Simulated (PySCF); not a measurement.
# Geometry relaxation of C3H6O2Si

The run: geometry relaxation of C3H6O2Si. Method and program: PBE0-D3(BJ)/def2-SVP geometry optimisation, gas phase (PySCF 2.14.0).

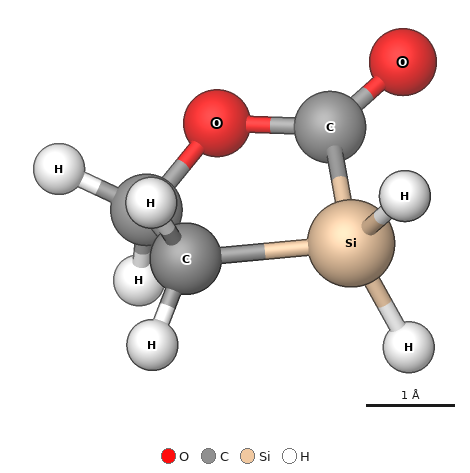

Figure 1. The structure as given in the input (ball-and-stick view, seen at a tilt).

### Input file
```
{"job": {"xc": "PBE0", "basis": "def2-SVP", "d3": "d3bj", "grid": 1, "shake": 0.01, "kind": "geom"}, "charge": 0, "multiplicity": 1}
O      1.477940     2.336630     0.181690
C      0.766240     1.376180     0.062840
O     -0.588530     1.474800     0.023110
C     -1.249290     0.273760    -0.209220
C     -0.499020    -0.977580     0.212310
Si     1.320470    -0.459660    -0.027720
H     -1.498010     0.223000    -1.277900
H     -2.209620     0.378150     0.333300
H     -0.696410    -1.181990     1.292410
H     -0.832280    -1.833780    -0.340290
H      2.198880    -0.833710     1.082390
H      1.849320    -0.804080    -1.341940
```

The first line tells a small driver script what to run in PySCF; the rest is the geometry in Å.

Run on 1 CPU thread, shared host.

Launched with:
```bash
OMP_NUM_THREADS=1 python <driver script> task.json out
```

### Output
```
step   0  E = -557.15909032  max force = 0.031831
step   1  E = -557.16150086  max force = 0.011635
step   2  E = -557.16239658  max force = 0.003527
step   3  E = -557.16278626  max force = 0.006470
step   4  E = -557.16308245  max force = 0.004626
step   5  E = -557.16326566  max force = 0.001789
step   6  E = -557.16336315  max force = 0.000924
step   7  E = -557.16337946  max force = 0.000801
step   8  E = -557.16339396  max force = 0.000475
step   9  E = -557.16340125  max force = 0.000692
step  10  E = -557.16340835  max force = 0.000732
step  11  E = -557.16341138  max force = 0.000401
optimisation converged
```

### Trajectory as extended XYZ (Å, eV, eV/Å), 12 frames, from step=0 to step=11
```
12
Properties=species:S:1:pos:R:3:forces:R:3 step=0 energy=-15161.07108
O     1.4779    2.3366    0.1817   -0.4252  -0.0460  -0.0350
C     0.7662    1.3762    0.0628    0.6078   0.6629   0.0669
O    -0.5885    1.4748    0.0231    1.3228   0.5702   0.2825
C    -1.2493    0.2738   -0.2092   -1.6368  -0.3933  -0.1654
C    -0.4990   -0.9776    0.2123    0.7018   0.5103   1.1434
Si    1.3205   -0.4597   -0.0277   -1.2551  -0.1363   0.3544
H    -1.4980    0.2230   -1.2779   -0.0548  -0.0591  -0.2408
H    -2.2096    0.3781    0.3333    0.1036  -0.2089  -0.1857
H    -0.6964   -1.1820    1.2924    0.2402   0.0408  -0.4174
H    -0.8323   -1.8338   -0.3403   -0.2976  -0.7617  -0.5235
H     2.1989   -0.8337    1.0824    0.3673  -0.0672   0.2486
H     1.8493   -0.8041   -1.3419    0.3259  -0.1118  -0.5280
12
Properties=species:S:1:pos:R:3:forces:R:3 step=1 energy=-15161.13667
O     1.1038    2.5627   -0.1333    0.4427   0.5983   0.0050
C     0.6005    1.4912   -0.0375   -0.4354  -0.5301  -0.0609
O    -0.6353    1.3453    0.5089   -0.4315  -0.1041  -0.0536
C    -1.3056    0.1118    0.2161    0.4138   0.2041  -0.0113
C    -0.3228   -1.0567    0.2584    0.0296  -0.2537  -0.3705
Si    1.2435   -0.2812   -0.4588    0.2620  -0.2017   0.3989
H    -1.7629    0.1933   -0.7867   -0.0447  -0.0073   0.0660
H    -2.1070    0.0041    0.9510   -0.1557   0.0910   0.1360
H    -0.1030   -1.3652    1.2935   -0.0575   0.0532   0.0005
H    -0.7233   -1.9344   -0.2784    0.0628   0.1008   0.0852
H     2.4356   -0.5877    0.3823    0.0565   0.0360  -0.0692
H     1.5775   -0.5043   -1.8880   -0.1426   0.0135  -0.1261
12
Properties=species:S:1:pos:R:3:forces:R:3 step=2 energy=-15161.16105
O     1.1233    2.5607   -0.1234   -0.0186   0.0168   0.0751
C     0.5945    1.4928   -0.0363   -0.0655  -0.1536  -0.0203
O    -0.6521    1.3514    0.4942    0.0002   0.0482  -0.1429
C    -1.3034    0.1111    0.2144    0.0686   0.1070   0.0341
C    -0.3198   -1.0628    0.2513    0.0126  -0.0176  -0.0944
Si    1.2513   -0.2868   -0.4445    0.1600  -0.0355   0.1813
H    -1.7703    0.1861   -0.7830   -0.0530  -0.0269   0.0092
H    -2.1092    0.0183    0.9558    0.0130  -0.0119   0.0040
H    -0.1122   -1.3669    1.2893   -0.0361  -0.0003   0.0297
H    -0.7170   -1.9378   -0.2841    0.0110   0.0267   0.0102
H     2.4589   -0.5802    0.3789    0.0153   0.0198  -0.0527
H     1.5570   -0.5070   -1.8854   -0.1074   0.0274  -0.0334
12
Properties=species:S:1:pos:R:3:forces:R:3 step=3 energy=-15161.17165
O     1.1272    2.5553   -0.0936    0.0363  -0.2072  -0.0183
C     0.5974    1.4829   -0.0329    0.0280   0.3327   0.1012
O    -0.6638    1.3625    0.4631    0.1007  -0.1599  -0.1701
C    -1.3010    0.1148    0.2071   -0.1403   0.0046   0.0344
C    -0.3154   -1.0620    0.2518    0.0103   0.1133   0.1183
Si    1.2645   -0.2951   -0.4311    0.0017   0.0418   0.0111
H    -1.7808    0.1687   -0.7856   -0.0250  -0.0131  -0.0131
H    -2.1051    0.0321    0.9546    0.0691  -0.0679  -0.0319
H    -0.1236   -1.3602    1.2952   -0.0222  -0.0231   0.0135
H    -0.7132   -1.9350   -0.2807   -0.0049  -0.0445  -0.0376
H     2.4912   -0.5777    0.3642   -0.0041  -0.0079  -0.0258
H     1.5236   -0.5074   -1.8847   -0.0497   0.0313   0.0183
12
Properties=species:S:1:pos:R:3:forces:R:3 step=4 energy=-15161.17971
O     1.1669    2.5426   -0.0648   -0.2379  -0.1906   0.0563
C     0.6055    1.4844   -0.0220    0.2015   0.0920   0.0139
O    -0.6754    1.3678    0.4192    0.1345   0.1474  -0.0828
C    -1.3031    0.1125    0.1941   -0.1473  -0.0848  -0.0246
C    -0.3123   -1.0589    0.2612    0.0269   0.0941   0.2052
Si    1.2693   -0.2937   -0.4158   -0.0827   0.0706  -0.1067
H    -1.7939    0.1362   -0.7952    0.0210   0.0237  -0.0073
H    -2.1026    0.0327    0.9467    0.0687  -0.0218  -0.0115
H    -0.1373   -1.3498    1.3108   -0.0135  -0.0158  -0.0179
H    -0.7051   -1.9343   -0.2693    0.0079  -0.0781  -0.0481
H     2.5170   -0.5720    0.3433    0.0032  -0.0464  -0.0009
H     1.4719   -0.4887   -1.8811    0.0177   0.0098   0.0245
12
Properties=species:S:1:pos:R:3:forces:R:3 step=5 energy=-15161.18470
O     1.1665    2.5430   -0.0460   -0.0827  -0.0660   0.0265
C     0.6096    1.4839   -0.0177    0.0920   0.0548   0.0058
O    -0.6783    1.3719    0.3995    0.0385   0.0600  -0.0304
C    -1.3042    0.1121    0.1881   -0.0707  -0.0805  -0.0234
C    -0.3098   -1.0558    0.2708    0.0002   0.0421   0.0823
Si    1.2682   -0.2924   -0.4177   -0.0521   0.0329  -0.0424
H    -1.7933    0.1253   -0.8021    0.0154   0.0127   0.0001
H    -2.1006    0.0348    0.9424    0.0262   0.0012   0.0021
H    -0.1376   -1.3420    1.3217   -0.0022   0.0036  -0.0084
H    -0.6968   -1.9376   -0.2575    0.0152  -0.0296  -0.0126
H     2.5199   -0.5831    0.3304    0.0066  -0.0333  -0.0084
H     1.4572   -0.4812   -1.8848    0.0137   0.0020   0.0088
12
Properties=species:S:1:pos:R:3:forces:R:3 step=6 energy=-15161.18735
O     1.1678    2.5443   -0.0153    0.0233   0.0314   0.0092
C     0.6128    1.4855   -0.0099   -0.0006  -0.0083  -0.0119
O    -0.6853    1.3756    0.3726   -0.0248   0.0083   0.0128
C    -1.3063    0.1087    0.1789    0.0105  -0.0475  -0.0030
C    -0.3053   -1.0514    0.2830   -0.0244  -0.0095  -0.0367
Si    1.2662   -0.2891   -0.4207   -0.0075   0.0029   0.0217
H    -1.7927    0.1062   -0.8124    0.0051   0.0052   0.0008
H    -2.0999    0.0382    0.9356   -0.0124   0.0089   0.0037
H    -0.1351   -1.3269    1.3364    0.0110   0.0197   0.0040
H    -0.6819   -1.9428   -0.2392    0.0086   0.0023   0.0165
H     2.5248   -0.5992    0.3088    0.0067  -0.0105  -0.0133
H     1.4359   -0.4702   -1.8906    0.0045  -0.0027  -0.0040
12
Properties=species:S:1:pos:R:3:forces:R:3 step=7 energy=-15161.18779
O     1.1671    2.5457   -0.0020    0.0202   0.0213   0.0039
C     0.6120    1.4868   -0.0065   -0.0108  -0.0103  -0.0066
O    -0.6893    1.3756    0.3654   -0.0173  -0.0002   0.0143
C    -1.3072    0.1058    0.1756    0.0164  -0.0204   0.0014
C    -0.3032   -1.0504    0.2857   -0.0191  -0.0135  -0.0412
Si    1.2657   -0.2869   -0.4219    0.0015   0.0006   0.0219
H    -1.7922    0.0989   -0.8162    0.0024   0.0033  -0.0012
H    -2.1013    0.0375    0.9322   -0.0119   0.0029  -0.0014
H    -0.1315   -1.3194    1.3405    0.0114   0.0175   0.0051
H    -0.6757   -1.9461   -0.2320    0.0020   0.0019   0.0173
H     2.5276   -0.6030    0.2994    0.0044  -0.0025  -0.0094
H     1.4291   -0.4657   -1.8930    0.0007  -0.0004  -0.0041
12
Properties=species:S:1:pos:R:3:forces:R:3 step=8 energy=-15161.18819
O     1.1633    2.5480    0.0179    0.0043  -0.0008  -0.0012
C     0.6088    1.4888    0.0000   -0.0148  -0.0065   0.0004
O    -0.6961    1.3738    0.3601    0.0014  -0.0080   0.0108
C    -1.3083    0.1002    0.1709    0.0091   0.0186   0.0047
C    -0.2995   -1.0500    0.2878   -0.0023  -0.0111  -0.0244
Si    1.2652   -0.2825   -0.4240    0.0104  -0.0028   0.0072
H    -1.7898    0.0894   -0.8224    0.0019   0.0007  -0.0038
H    -2.1051    0.0327    0.9251   -0.0059  -0.0077  -0.0074
H    -0.1237   -1.3075    1.3448    0.0064   0.0099   0.0040
H    -0.6667   -1.9523   -0.2214   -0.0058  -0.0030   0.0123
H     2.5324   -0.6041    0.2853    0.0001   0.0054  -0.0009
H     1.4207   -0.4575   -1.8968   -0.0048   0.0053  -0.0015
12
Properties=species:S:1:pos:R:3:forces:R:3 step=9 energy=-15161.18839
O     1.1579    2.5498    0.0322   -0.0059  -0.0119  -0.0029
C     0.6047    1.4899    0.0060   -0.0116  -0.0009   0.0029
O    -0.7014    1.3706    0.3612    0.0096  -0.0117   0.0077
C    -1.3088    0.0950    0.1676    0.0002   0.0356   0.0035
C    -0.2962   -1.0506    0.2881    0.0103  -0.0059  -0.0054
Si    1.2649   -0.2783   -0.4261    0.0129  -0.0057  -0.0050
H    -1.7858    0.0839   -0.8279    0.0024  -0.0010  -0.0047
H    -2.1092    0.0249    0.9180   -0.0008  -0.0112  -0.0087
H    -0.1165   -1.2991    1.3468    0.0011   0.0030   0.0018
H    -0.6603   -1.9579   -0.2138   -0.0080  -0.0060   0.0061
H     2.5362   -0.6007    0.2754   -0.0025   0.0074   0.0044
H     1.4155   -0.4486   -1.9002   -0.0077   0.0082   0.0003
12
Properties=species:S:1:pos:R:3:forces:R:3 step=10 energy=-15161.18858
O     1.1472    2.5524    0.0521   -0.0139  -0.0173  -0.0024
C     0.5971    1.4910    0.0158   -0.0013   0.0071   0.0018
O    -0.7090    1.3642    0.3684    0.0114  -0.0118   0.0041
C    -1.3088    0.0869    0.1631   -0.0095   0.0376  -0.0001
C    -0.2904   -1.0524    0.2876    0.0200   0.0018   0.0169
Si    1.2646   -0.2712   -0.4296    0.0113  -0.0077  -0.0154
H    -1.7770    0.0779   -0.8369    0.0030  -0.0024  -0.0040
H    -2.1161    0.0090    0.9054    0.0038  -0.0101  -0.0063
H    -0.1055   -1.2890    1.3485   -0.0054  -0.0052  -0.0014
H    -0.6510   -1.9665   -0.2041   -0.0062  -0.0068  -0.0030
H     2.5416   -0.5911    0.2625   -0.0042   0.0062   0.0081
H     1.4083   -0.4321   -1.9056   -0.0089   0.0085   0.0017
12
Properties=species:S:1:pos:R:3:forces:R:3 step=11 energy=-15161.18866
O     1.1383    2.5544    0.0628   -0.0112  -0.0107  -0.0001
C     0.5915    1.4916    0.0226    0.0065   0.0091  -0.0013
O    -0.7135    1.3589    0.3770    0.0042  -0.0069   0.0027
C    -1.3083    0.0816    0.1608   -0.0091   0.0188  -0.0028
C    -0.2862   -1.0544    0.2868    0.0149   0.0042   0.0206
Si    1.2648   -0.2662   -0.4318    0.0054  -0.0055  -0.0122
H    -1.7691    0.0756   -0.8428    0.0022  -0.0021  -0.0019
H    -2.1207   -0.0039    0.8965    0.0037  -0.0043  -0.0023
H    -0.0993   -1.2859    1.3485   -0.0064  -0.0069  -0.0027
H    -0.6450   -1.9715   -0.2006   -0.0013  -0.0033  -0.0069
H     2.5448   -0.5819    0.2565   -0.0028   0.0028   0.0056
H     1.4039   -0.4194   -1.9090   -0.0062   0.0049   0.0012
```

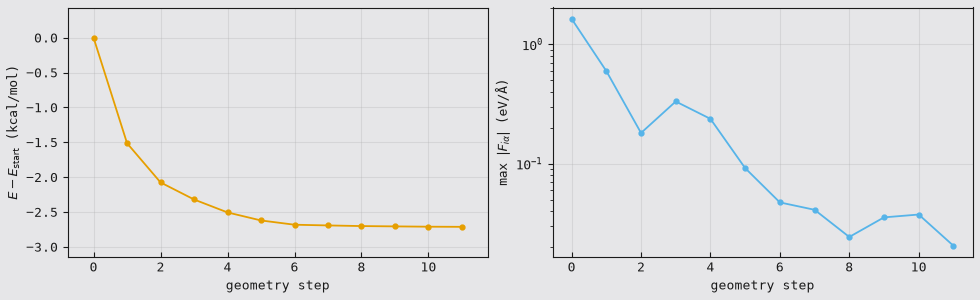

Figure 2. Progress of the relaxation, step by step (steps are counted from 0).

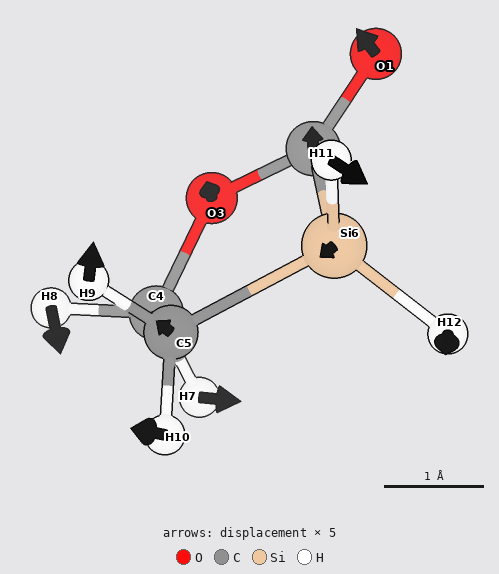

Figure 3. The starting structure with the displacements as black arrows, magnified 5 times (ball-and-stick view, seen at a tilt). The two geometries are laid on each other by the best rigid fit. Over 11 geometry steps the energy falls by 2.71 kcal/mol. The largest force component goes from 1.6 to 0.021 eV/Å. The atom that moves furthest after the best rigid fit is H8 (0.11 Å). By element the largest moves are H 0.11 Å, O 0.07 Å, C 0.05 Å, Si 0.04 Å. Among the contacts that change: O3–C4 1.390 → 1.426 Å, C5–H10 1.072 → 1.099 Å, C5–Si6 1.907 → 1.882 Å, Si6–H11 1.464 → 1.487 Å. Among the angles that change: O1–C2–Si6 126.7° → 131.0°, O3–C4–C5 115.5° → 111.9°, H11–Si6–H12 113.9° → 110.9°. (Atoms are counted from 1 in the order of the input.)

### Summary

| quantity | value |
| --- | --- |
| outcome | converged |
| total energy | −557.163411 hartree |
| dipole moment | 4.50 D |
| point group | C1 |
| wall time | 67 s |
| peak memory | 0.52 GiB |

Hardware: one thread of Arm Neoverse V1. The machine was shared with other jobs.
